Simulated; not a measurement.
# The perfect (9,0) C nanotube, part 2 of 4

Wanted: the relaxed geometry and the bands of the (9,0) C nanotube.

DFT PBE, plane waves, PAW; relaxation of a wire's period (the session's first sound run).

So far: Starting point; Relaxation of atoms and period.

## (2) Relaxation of atoms and period (continued)

The steps of the relaxation:

| step | energy less that of the first step (eV) | largest force component (eV/Å) | pressure (GPa) | volume (Å³) |
| --- | --- | --- | --- | --- |
| 1 | 0.0000 | 0.2558 | 2.56 | 810.38 |
| 2 | -0.1786 | 0.2206 | 0.82 | 811.69 |
| 3 | -0.2068 | 0.1022 | 0.00 | 812.41 |
| 4 | -0.2091 | 0.0067 | -0.01 | 812.25 |
| 5* | -0.2115 | 0.0069 | -0.01 | 812.25 |

Relaxation steps marked * repeat the geometry before them on a plane-wave basis chosen anew for their cell, so energy and pressure can jump there.

The run keeps the 8 symmetry operations that it works with, so distortions that break them were not tested.

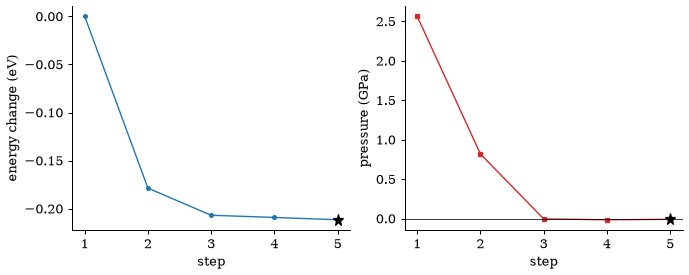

Energy and pressure along the relaxation. Stars mark steps on a basis chosen anew.

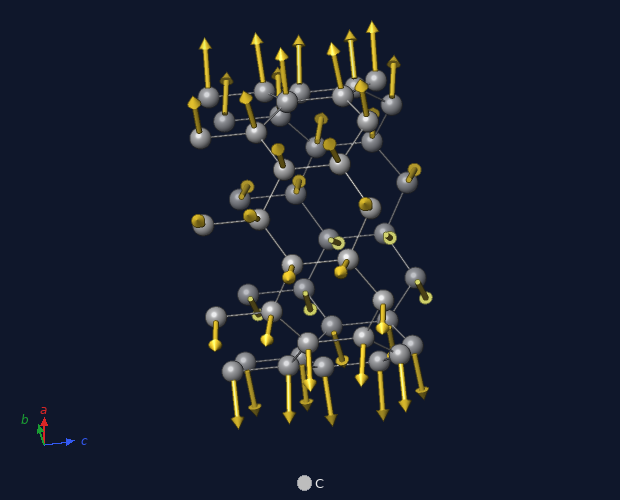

Displacements in the relaxation, exaggerated, measured against the changing cell; the longest in the cell stands for 0.05 Å. Some periodic images of atoms are drawn too.

| cell as run | before | after | change |
| --- | --- | --- | --- |
| c (Å) | 4.260 | 4.270 | +0.2 % |

The atoms that moved most (Å, along periodic axes as changes of fractional coordinates times the final cell, across vacuum about the mean position):

| atom | dx | dy | dz | length |
| --- | --- | --- | --- | --- |
| C3 | -0.024 | 0.042 | 0.002 | 0.048 |
| C12 | -0.024 | 0.042 | -0.002 | 0.048 |
| C24 | 0.024 | 0.042 | 0.002 | 0.048 |
| C33 | 0.024 | 0.042 | -0.002 | 0.048 |
| C4 | -0.024 | -0.042 | 0.002 | 0.048 |
| C13 | -0.024 | -0.042 | -0.002 | 0.048 |
| C34 | 0.024 | -0.042 | -0.002 | 0.048 |
| C25 | 0.024 | -0.042 | 0.002 | 0.048 |

Final coordinates:

```cif
data_structure
_symmetry_space_group_name_H-M 'P 1'
_symmetry_Int_Tables_number 1
_cell_length_a 13.8460
_cell_length_b 13.7390
_cell_length_c 4.2698
_cell_angle_alpha 90.000
_cell_angle_beta 90.000
_cell_angle_gamma 90.000
_cell_volume 812.25
loop_
_atom_site_label
_atom_site_type_symbol
_atom_site_fract_x
_atom_site_fract_y
_atom_site_fract_z
_atom_site_occupancy
C1 C 0.25765 0.58890 0.00047 1
C2 C 0.25765 0.41110 0.00047 1
C3 C 0.37104 0.72510 0.00048 1
C4 C 0.37104 0.27489 0.00048 1
C5 C 0.54478 0.75598 0.00047 1
C6 C 0.54478 0.24402 0.00047 1
C7 C 0.69757 0.66707 0.00047 1
C8 C 0.69757 0.33292 0.00047 1
C9 C 0.75791 0.50000 0.00048 1
C10 C 0.25765 0.58890 0.33286 1
C11 C 0.25765 0.41110 0.33286 1
C12 C 0.37104 0.72510 0.33285 1
C13 C 0.37104 0.27489 0.33285 1
C14 C 0.54478 0.75598 0.33286 1
C15 C 0.54478 0.24402 0.33286 1
C16 C 0.69757 0.66707 0.33286 1
C17 C 0.69757 0.33292 0.33286 1
C18 C 0.75791 0.50000 0.33285 1
C19 C 0.24209 0.50000 0.50048 1
C20 C 0.30243 0.66707 0.50047 1
C21 C 0.30243 0.33292 0.50047 1
C22 C 0.45521 0.75598 0.50047 1
C23 C 0.45521 0.24402 0.50047 1
C24 C 0.62896 0.72510 0.50048 1
C25 C 0.62896 0.27489 0.50048 1
C26 C 0.74235 0.58890 0.50047 1
C27 C 0.74235 0.41110 0.50047 1
C28 C 0.24209 0.50000 0.83285 1
C29 C 0.30243 0.66707 0.83286 1
C30 C 0.30243 0.33292 0.83286 1
C31 C 0.45521 0.75598 0.83286 1
C32 C 0.45521 0.24402 0.83286 1
C33 C 0.62896 0.72510 0.83285 1
C34 C 0.62896 0.27489 0.83285 1
C35 C 0.74235 0.58890 0.83286 1
C36 C 0.74235 0.41110 0.83286 1
```

Numbers from this step:

```
energy at zero smearing    : -9028.1938 eV
cell length along the wire : 4.270 Å
```

The cell's length comes to 4.270 Å with spin left out.

## (3) The wire at its relaxed period

This step: DFT PBE, plane waves, PAW; bands of a perfect wire.

At the relaxed period the bands are computed along the axis; those that cross an energy going forward count the channels that a perfect wire would open there.

input.yaml

```yaml
crystal:
  lattice:
    - [13.846, 0.0, 0.0]
    - [0.0, 13.739, 0.0]
    - [0.0, 0.0, 4.2698207197]
  atoms:
    - { symbol: C, position: [0.257647132, 0.588896789, 0.000473985] }
    - { symbol: C, position: [0.257647132, 0.411098769, 0.000473985] }
    - { symbol: C, position: [0.37104145, 0.725104532, 0.000481504] }
    - { symbol: C, position: [0.37104145, 0.274891026, 0.000481504] }
    - { symbol: C, position: [0.544784148, 0.755975731, 0.000473794] }
    - { symbol: C, position: [0.544784148, 0.244019827, 0.000473794] }
    - { symbol: C, position: [0.69756727, 0.667070894, 0.00047473] }
    - { symbol: C, position: [0.69756727, 0.332924664, 0.00047473] }
    - { symbol: C, position: [0.757909579, 0.499997779, 0.000482381] }
    - { symbol: C, position: [0.257647132, 0.588896789, 0.332859348] }
    - { symbol: C, position: [0.257647132, 0.411098769, 0.332859348] }
    - { symbol: C, position: [0.37104145, 0.725104532, 0.332851829] }
    - { symbol: C, position: [0.37104145, 0.274891026, 0.332851829] }
    - { symbol: C, position: [0.544784148, 0.755975731, 0.332859539] }
    - { symbol: C, position: [0.544784148, 0.244019827, 0.332859539] }
    - { symbol: C, position: [0.69756727, 0.667070894, 0.332858603] }
    - { symbol: C, position: [0.69756727, 0.332924664, 0.332858603] }
    - { symbol: C, position: [0.757909579, 0.499997779, 0.332850952] }
    - { symbol: C, position: [0.242089214, 0.499997779, 0.500482381] }
    - { symbol: C, position: [0.302431523, 0.667070894, 0.50047473] }
    - { symbol: C, position: [0.302431523, 0.332924664, 0.50047473] }
    - { symbol: C, position: [0.455214645, 0.755975731, 0.500473794] }
    - { symbol: C, position: [0.455214645, 0.244019827, 0.500473794] }
    - { symbol: C, position: [0.628957343, 0.725104532, 0.500481504] }
    - { symbol: C, position: [0.628957343, 0.274891026, 0.500481504] }
    - { symbol: C, position: [0.742351661, 0.588896789, 0.500473985] }
    - { symbol: C, position: [0.742351661, 0.411098769, 0.500473985] }
    - { symbol: C, position: [0.242089214, 0.499997779, 0.832850952] }
    - { symbol: C, position: [0.302431523, 0.667070894, 0.832858603] }
    - { symbol: C, position: [0.302431523, 0.332924664, 0.832858603] }
    - { symbol: C, position: [0.455214645, 0.755975731, 0.832859539] }
    - { symbol: C, position: [0.455214645, 0.244019827, 0.832859539] }
    - { symbol: C, position: [0.628957343, 0.725104532, 0.832851829] }
    - { symbol: C, position: [0.628957343, 0.274891026, 0.832851829] }
    - { symbol: C, position: [0.742351661, 0.588896789, 0.832859348] }
    - { symbol: C, position: [0.742351661, 0.411098769, 0.832859348] }
kpoints:
  mp_grid: { grid: [1, 1, 19] }
  band_path: { path: ["Γ", Z], npoints: 90 }
scf:
  occupations: { method: fermi_dirac, width: 0.05 }
hamiltonian:
  xc: pbe
output:
  dos: { e_range: [-5, 4] }
  write_potential: true
  write_density: true
  volumetric_format: npy
```

Command:

```bash
$ dft run input.yaml --threads 4 --pin off --max-ram 16384MiB --backend cpu --events-out ev --progress --plain --runs-dir out
```

Numbers of over 12 decimals in the logs are rounded to 6 here.

What it wrote:

```text
[...]
Crystal: 36 atoms, lattice volume = 812.249 Å³
Basis set: ecut = 420 eV, 15849 PW (Γ)
Bands: 108, of which v1, the nominal top of the filled ones, is band 72 counted from 1 (71 counted from 0)
Symmetry: 8 space group operations
[...]
k-points: 10 of 19
[...]
SCF iter   1: F=—  HF=-9028.178032 eV  |F-HF|=—  |Δ(HF+E_count)|=         —  Δρ=2.60e-3  dr2=5.79e-2  ethr=1.77e-3  ⟨swp⟩=12.6  Hψ=7409  notcnv=0  defer=132
[...]
SCF iter   7: F=-9028.199847 eV  HF=-9028.199847 eV  |F-HF|=2.36e-9  |Δ(HF+E_count)|=   2.41e-8  Δρ=5.59e-7  dr2=3.62e-9  ethr=6.71e-11  ⟨swp⟩=2.0  Hψ=2956  notcnv=0
SCF 1 converged in 7 iterations: F = -9028.199847 eV  dr2 = 3.62e-9
[...]
NSCF: frozen V_eff on 91 k-points
WARN: The output density's exchange-correlation potential varies sharply where the density is thin. Do not read a vacuum level from v_tot or v_xc, or from such a field of the output density. On a cell that repeats whose density bears no net charge and no dipole along the vacuum's axis use v_es (v_loc + v_h of the components); under efield.dipole_correction with no amplitude use v_es + v_field, which holds any externa [...]
SCF converged after 7 iterations
Free energy (F): -9028.199847 eV
[...]
Internal energy: -9028.187624 eV  (E = F + TS)
E sigma→0 (E₀):  -9028.193735 eV
Entropy (-TS):   -0.012223 eV (-0.340 meV/atom)
Fermi energy:    0.219407 eV
[...]
--- Band table (eV; the first three rows and the last of 10) ---
  k-point 0: bands = [... 68 lower, -1.1066, -1.1058, 0.1638, 0.1699, 0.2720, 0.2723, 0.5370, 0.8020, ... 32 higher]
  k-point 1: bands = [... 68 lower, -1.2468, -1.2459, -0.1963, -0.1938, 0.6243, 0.6279, 0.6651, 0.9325, ... 32 higher]
  k-point 2: bands = [... 68 lower, -1.4362, -1.4356, -0.6102, -0.6086, 0.9953, 1.0155, 1.0206, 1.2688, ... 32 higher]
  k-point 9: bands = [... 68 lower, -2.2942, -2.2919, -2.1217, -2.1197, 2.2071, 2.2126, 2.3982, 2.4044, ... 32 higher]
```

Run time: 4.1 min. Hardware: 4 threads of Arm Neoverse N1, shared host; peak memory 4.4 GiB.

Numbers from this step:

* energy at zero smearing: -9028.1937 eV
* band gap: 0.1020 eV

Electronic bands along the path, in eV, zero at the Fermi level; v1 is the highest filled band, c1 the lowest empty one:

```
point     v4     v3     v2     v1    c1    c2    c3    c4
    Γ  -1.33  -1.33  -0.06  -0.05  0.05  0.05  0.32  0.58
    Z  -2.43  -2.43  -2.42  -2.42  2.08  2.08  2.08  2.08
```

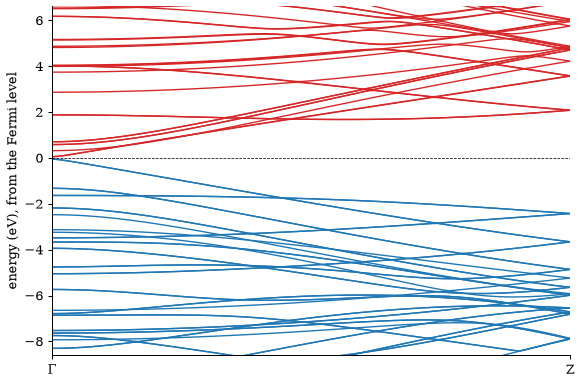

Electronic bands along the path; lines of filled and empty bands in two colours.

The gap is 0.102 eV, with spin left out.

On this path the gap is direct, 0.10 eV, with the valence top at Γ and the conduction bottom at Γ.

[end of part 2 of 4]

[Logs are printed without paths, hosts, clocks, repeated set-up lines and the standing remarks that a program may print on its own settings, such as how far it seeks lower states.]

[Hosts, paths, dates, database ids (printed as entryN), source tags and the programs' standing remarks are cut or masked in the printed files.]
